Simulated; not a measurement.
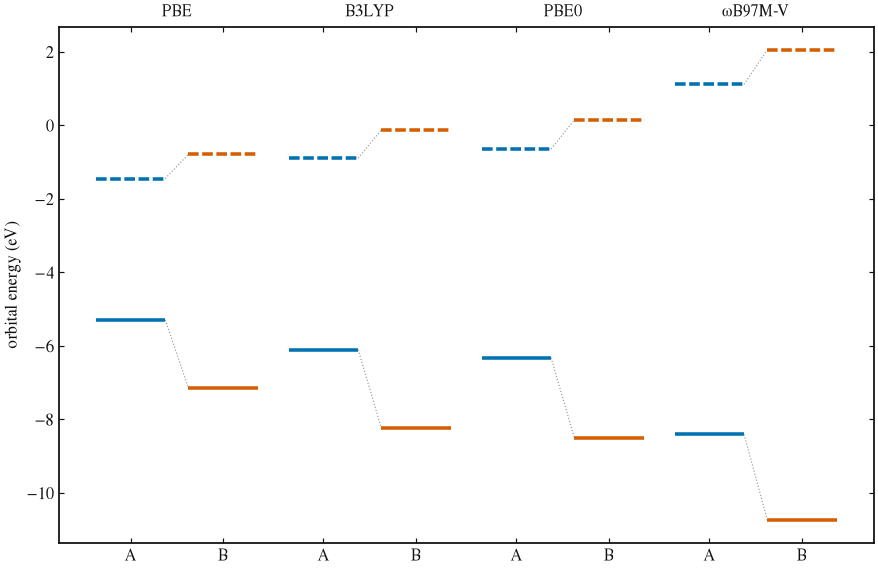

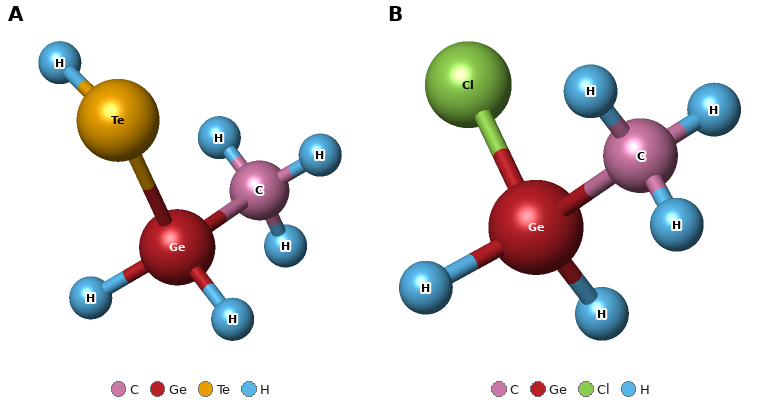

One change: A, CH₆GeTe (SMILES [CH3][GeH2][TeH]), becomes B, CH₅ClGe (SMILES [CH3][GeH2][Cl]). TeH on Ge is replaced by Cl. HOMO (solid) and LUMO (dashed) computed in def2-TZVPP at PBE0-D4/def2-TZVP geometries, both minima by their frequencies, gas phase. Empty levels above zero depend strongly on the basis.

> What does the change do to HOMO and LUMO?

PBE: the HOMO falls by 1.85 eV, the LUMO rises by 0.66 eV, and the separation goes from 3.85 to 6.36 eV. B3LYP: the HOMO falls by 2.13 eV, the LUMO rises by 0.76 eV, and the separation goes from 5.22 to 8.11 eV. PBE0: the HOMO falls by 2.17 eV, the LUMO rises by 0.79 eV, and the separation goes from 5.68 to 8.65 eV. ωB97M-V: the HOMO falls by 2.32 eV, the LUMO rises by 0.93 eV, and the separation goes from 9.52 to 12.78 eV.

> Do the functionals agree on the effect?

They agree on the direction for both levels; the HOMO shift lies between −2.32 and −1.85 eV and the LUMO shift between 0.66 and 0.93 eV, while the separations themselves differ by up to 6.4 eV between functionals.

Caveats: core potentials past krypton; spin-orbit coupling is left out, and with Te it can shift these values.
